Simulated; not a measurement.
# C3H11AlS: nudged elastic band (part 2 of 2)

C3H11AlS; RKS BLYP/def2-SVP. It belongs to a series of runs on one base structure; here: band between the two ends.

Geometry of the input (Å):
```
Al 0.4151  -0.6407  -0.9903
S  2.5252  0.0616  -0.8601
C  0.0177  -2.3526  -0.0967
C  -0.9111  0.4094  -2.0109
H  0.7885  1.3676  1.7689
C  -0.1122  1.5142  2.3941
H  2.3237  1.2151  -1.5613
H  0.9003  -2.8013  0.4021
H  -0.7744  -2.2228  0.6724
H  -0.3728  -3.0975  -0.8239
H  -0.9000  0.1076  -3.0823
H  -0.7128  1.5015  -1.9839
H  -1.9454  0.2411  -1.6421
H  -0.1576  0.7244  3.1674
H  -0.0623  2.5053  2.8823
H  -1.0216  1.4670  1.7642
```

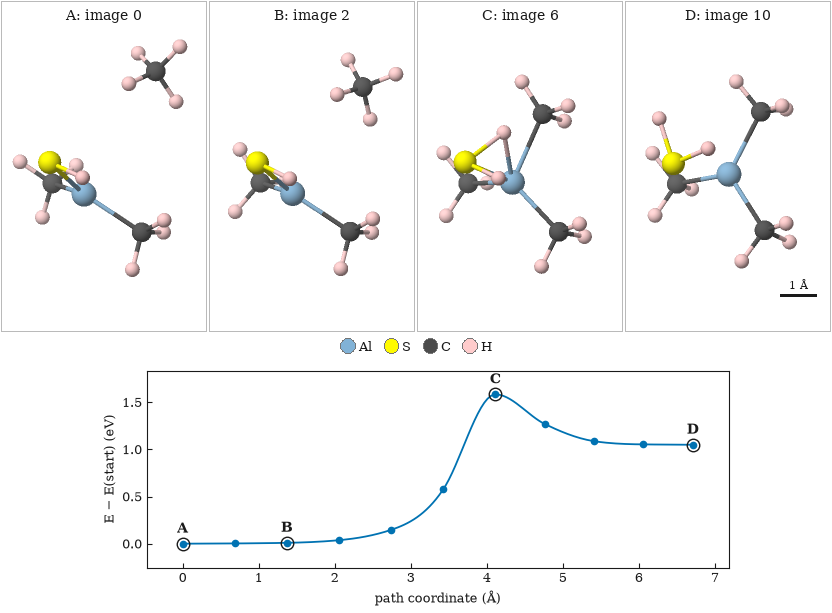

*Images of the last band (counted from 0; ball-and-stick, seen at a tilt) above the energy along the path; the line is a cubic interpolation that uses the forces.*

The highest image is number 6, 1.583 eV above the start and 0.534 eV above the end (the climbing image); the end lies 1.049 eV above the start. The path is 6.71 Å long. The band converged in 13 iterations.

```
Total energy: -20712.45459135 eV, -761.1686668262 hartree
Atom 0 at    -0.007376    -0.238390    -0.211422 Å, force     0.006487    -0.003021     0.003412 eV/Å
Atom 1 at     2.428444     0.362093    -0.291213 Å, force    -0.006009    -0.010224    -0.001872 eV/Å
Atom 2 at    -0.110173    -2.156913     0.247906 Å, force    -0.004993     0.000697    -0.002779 eV/Å
Atom 3 at    -0.967912     0.644813    -1.697209 Å, force     0.002294     0.000385    -0.001032 eV/Å
Atom 4 at     1.277137     0.767044     0.750439 Å, force    -0.004618     0.005534     0.001057 eV/Å
Atom 5 at    -0.081190     0.952894     1.556637 Å, force     0.003140    -0.009966    -0.016465 eV/Å
Atom 6 at     2.223278     1.506717    -1.004276 Å, force     0.003770     0.010303     0.000263 eV/Å
Atom 7 at     0.567746    -2.441193     1.080070 Å, force     0.001582     0.001014     0.001276 eV/Å
Atom 8 at    -1.140279    -2.441582     0.555678 Å, force    -0.000600    -0.002739     0.001785 eV/Å
Atom 9 at     0.152809    -2.794778    -0.622977 Å, force    -0.000420    -0.000126     0.000130 eV/Å
Atom 10 at    -0.714849     0.183187    -2.675811 Å, force     0.000168     0.000210    -0.000217 eV/Å
Atom 11 at    -0.743503     1.729691    -1.777012 Å, force    -0.000810     0.001699    -0.000725 eV/Å
Atom 12 at    -2.069586     0.551098    -1.575707 Å, force     0.000715    -0.000567     0.001207 eV/Å
Atom 13 at     0.377461     0.600934     2.502878 Å, force    -0.000531     0.003893     0.006575 eV/Å
Atom 14 at    -0.021837     2.059652     1.518542 Å, force     0.000207     0.003707     0.001735 eV/Å
Atom 15 at    -1.170072     0.714931     1.643477 Å, force    -0.000382    -0.000799     0.005651 eV/Å
Dipole moment:    -0.075280     0.224087     0.061492 e Å
this run last wrote the band of iteration 13 to [file]; this run last wrote the band within `neb.f_tol` of iteration 11 to [file]
```

The last band as extended XYZ (Å, eV, eV/Å):
```
16
Properties=species:S:1:pos:R:3:forces:R:3 image=0 energy=-20714.03699
Al    0.4151   -0.6407   -0.9903   -0.0196  -0.0043  -0.0070
S     2.5252    0.0616   -0.8601    0.0199   0.0123   0.0048
C     0.0177   -2.3526   -0.0967   -0.0008  -0.0006  -0.0090
C    -0.9111    0.4094   -2.0109   -0.0092   0.0166  -0.0092
H     0.7885    1.3676    1.7689    0.0146  -0.0013  -0.0110
C    -0.1122    1.5142    2.3941   -0.0132  -0.0048  -0.0020
H     2.3237    1.2151   -1.5613   -0.0029  -0.0085   0.0013
H     0.9003   -2.8013    0.4021    0.0065  -0.0030   0.0037
H    -0.7744   -2.2228    0.6724   -0.0031   0.0017   0.0040
H    -0.3728   -3.0975   -0.8239   -0.0012  -0.0018  -0.0030
H    -0.9000    0.1076   -3.0823    0.0007  -0.0006   0.0154
H    -0.7128    1.5015   -1.9839   -0.0020  -0.0157  -0.0013
H    -1.9454    0.2411   -1.6421    0.0106   0.0003  -0.0025
H    -0.1576    0.7244    3.1674   -0.0033  -0.0026   0.0046
H    -0.0623    2.5053    2.8823    0.0032   0.0164   0.0104
H    -1.0216    1.4670    1.7642   -0.0003  -0.0041   0.0007
16
Properties=species:S:1:pos:R:3:forces:R:3 image=2 energy=-20714.02784
Al    0.4061   -0.5618   -0.9047   -0.0039   0.0073  -0.0092
S     2.5637    0.0066   -0.9364    0.0094  -0.0017   0.0006
C    -0.0129   -2.2582    0.0107    0.0069   0.0040  -0.0036
C    -0.9135    0.5650   -1.8497    0.0015  -0.0043  -0.0064
H     0.8230    1.2298    1.6004    0.0029   0.0046   0.0025
C    -0.1125    1.3136    2.1861    0.0032   0.0001   0.0054
H     2.3846    1.1602   -1.6434   -0.0079  -0.0109  -0.0007
H     0.7058   -2.4900    0.8236    0.0011  -0.0057  -0.0028
H    -1.0345   -2.2565    0.4458    0.0025   0.0007  -0.0005
H     0.0282   -3.1066   -0.7077   -0.0035  -0.0016  -0.0030
H    -0.9600    0.2861   -2.9258   -0.0017  -0.0012   0.0013
H    -0.6626    1.6455   -1.8098    0.0007  -0.0027  -0.0015
H    -1.9375    0.4371   -1.4398   -0.0010  -0.0001  -0.0009
H    -0.0036    0.7470    3.1299   -0.0059   0.0075   0.0065
H    -0.3083    2.3794    2.4094   -0.0046  -0.0013   0.0087
H    -0.9656    0.9030    1.6113    0.0002   0.0054   0.0035
16
Properties=species:S:1:pos:R:3:forces:R:3 image=3 energy=-20713.99983
Al    0.3882   -0.5040   -0.8075   -0.0012  -0.0126  -0.0250
S     2.5552    0.0413   -0.8602    0.0168  -0.0045  -0.0125
C    -0.0322   -2.2181    0.0739    0.0009  -0.0035  -0.0112
C    -0.9194    0.6217   -1.7695    0.0023  -0.0049  -0.0050
H     0.8047    1.0530    1.3703    0.0012   0.0200   0.0209
C    -0.0899    1.2024    2.0069    0.0211   0.0094   0.0084
H     2.3557    1.2580   -1.4450    0.0069  -0.0190  -0.0307
H     0.6218   -2.4167    0.9483    0.0069   0.0000  -0.0067
H    -1.0868   -2.2687    0.4175    0.0040   0.0037  -0.0059
H     0.1163   -3.0618   -0.6354   -0.0031  -0.0145  -0.0023
H    -0.9330    0.3370   -2.8450   -0.0082   0.0065  -0.0097
H    -0.6773    1.7041   -1.7292    0.0063  -0.0037   0.0007
H    -1.9540    0.4888   -1.3889    0.0053  -0.0039   0.0052
H     0.1152    0.7730    3.0050   -0.0285   0.0170   0.0267
H    -0.2886    2.2872    2.0893   -0.0221   0.0032   0.0314
H    -0.9758    0.7028    1.5695   -0.0087   0.0065   0.0157
16
Properties=species:S:1:pos:R:3:forces:R:3 image=5 energy=-20713.45999
Al    0.1905   -0.3183   -0.4249    0.3866  -0.1679  -0.4538
S     2.4406    0.2376   -0.5114    0.0661  -0.2551  -0.4243
C    -0.1016   -2.1558    0.2325    0.0190   0.0086  -0.0113
C    -0.9737    0.6532   -1.6887   -0.0043   0.0005   0.0059
H     0.8966    0.8058    0.9756   -0.7883   0.1128   0.4636
C     0.0050    1.0351    1.6641    0.1761   0.1441   0.2146
H     2.2293    1.4878   -1.0213    0.0009  -0.0633  -0.0191
H     0.5757   -2.4416    1.0640    0.0104   0.0127  -0.0040
H    -1.1393   -2.4067    0.5392    0.0022   0.0809  -0.0212
H     0.1472   -2.8239   -0.6224   -0.0070  -0.0656   0.0308
H    -0.7486    0.2176   -2.6884   -0.0398   0.0430  -0.0356
H    -0.7482    1.7379   -1.7613    0.0081  -0.0035   0.0091
H    -2.0677    0.5440   -1.5327    0.0193  -0.0313   0.0573
H     0.3641    0.6483    2.6318   -0.0629   0.1408   0.2601
H    -0.0463    2.1357    1.6392   -0.0582   0.1633   0.2260
H    -1.0234    0.6437    1.5045    0.2719  -0.1201  -0.2981
16
Properties=species:S:1:pos:R:3:forces:R:3 image=7 energy=-20712.76808
Al   -0.1669   -0.2139   -0.0984   -0.1006   0.0206   0.0675
S     2.4921    0.3775   -0.3197    0.0641  -0.0080  -0.0479
C    -0.1272   -2.1689    0.2360   -0.0110  -0.0014  -0.0149
C    -0.9668    0.6218   -1.7129   -0.0025  -0.0159  -0.0082
H     1.7558    0.8596    0.7407    0.2893   0.0683   0.0179
C    -0.2515    0.9219    1.5646   -0.1077  -0.0412  -0.0005
H     2.2614    1.5121   -1.0400    0.0200   0.0146  -0.0247
H     0.5552   -2.4441    1.0691   -0.0021  -0.0027  -0.0128
H    -1.1455   -2.4947    0.5479   -0.0002  -0.0357  -0.0038
H     0.1508   -2.7857   -0.6438   -0.0014   0.0084  -0.0197
H    -0.6915    0.1409   -2.6750    0.0081  -0.0199   0.0006
H    -0.7301    1.7049   -1.7969    0.0046  -0.0109  -0.0048
H    -2.0757    0.5551   -1.6310   -0.0096   0.0032  -0.0311
H     0.3284    0.5698    2.4469   -0.0275  -0.0203  -0.0296
H    -0.0673    2.0138    1.4548   -0.0254  -0.0300  -0.0355
H    -1.3211    0.8300    1.8576   -0.0979   0.0710   0.1476
16
Properties=species:S:1:pos:R:3:forces:R:3 image=8 energy=-20712.95043
Al   -0.2600   -0.1996   -0.0398   -0.0047   0.0100   0.0078
S     2.4365    0.3418   -0.3777   -0.0085   0.0075  -0.0156
C    -0.1647   -2.1712    0.2149   -0.0170   0.0035  -0.0017
C    -0.9759    0.6005   -1.7183    0.0022  -0.0096  -0.0012
H     2.2997    0.9854    0.8162    0.1293   0.0247   0.0086
C    -0.3677    0.9228    1.6110   -0.0245  -0.0027   0.0214
H     2.2609    1.5007   -1.0770   -0.0012  -0.0114  -0.0020
H     0.5228   -2.4640    1.0384   -0.0037  -0.0012  -0.0091
H    -1.1705   -2.5521    0.5052    0.0003  -0.0174  -0.0068
H     0.1380   -2.7389   -0.6906   -0.0015   0.0155  -0.0107
H    -0.6568    0.0857   -2.6499    0.0036  -0.0127   0.0080
H    -0.7181    1.6774   -1.8248   -0.0018  -0.0083  -0.0024
H    -2.0885    0.5541   -1.7010   -0.0117  -0.0033  -0.0191
H     0.2740    0.5544    2.4427   -0.0173  -0.0021  -0.0067
H    -0.1207    1.9955    1.4473   -0.0167  -0.0105  -0.0075
H    -1.4091    0.9075    2.0034   -0.0269   0.0179   0.0369
16
Properties=species:S:1:pos:R:3:forces:R:3 image=10 energy=-20712.98784
Al   -0.2956   -0.1293   -0.0246   -0.0135   0.0015  -0.0057
S     2.3587    0.3661   -0.6068   -0.0009   0.0068   0.0158
C    -0.1291   -2.1010    0.2160    0.0074   0.0018   0.0031
C    -1.0414    0.5671   -1.7376   -0.0003  -0.0006   0.0012
H     2.8300    0.2636    0.6700    0.0025  -0.0012  -0.0091
C    -0.4522    1.0103    1.6069    0.0073   0.0000  -0.0013
H     2.2980    1.7276   -0.5303   -0.0014  -0.0083  -0.0013
H     0.5487   -2.3943    1.0470    0.0002  -0.0018   0.0009
H    -1.1256   -2.5309    0.4674   -0.0018   0.0016  -0.0013
H     0.2143   -2.6300   -0.6989    0.0011  -0.0017  -0.0022
H    -0.6672    0.0276   -2.6345    0.0006   0.0002   0.0001
H    -0.8575    1.6518   -1.8977   -0.0001   0.0005  -0.0009
H    -2.1481    0.4399   -1.7405    0.0000   0.0003   0.0007
H     0.2138    0.6901    2.4380   -0.0003   0.0010   0.0013
H    -0.2565    2.0886    1.4181   -0.0004   0.0012   0.0001
H    -1.4901    0.9532    2.0075   -0.0002  -0.0013  -0.0015
```

Summary:

```tsv
quantity	value
outcome	converged
highest image above the start	1.583 eV
highest image above the end	0.534 eV
hardware	4 threads of Arm Neoverse N1, 16 GiB of memory available, shared host
wall time	5.1 min (CPU time 19 min)
peak memory	0.19 GiB
```

Notes:

Whether the highest image is a saddle point, and of what order, was not checked.
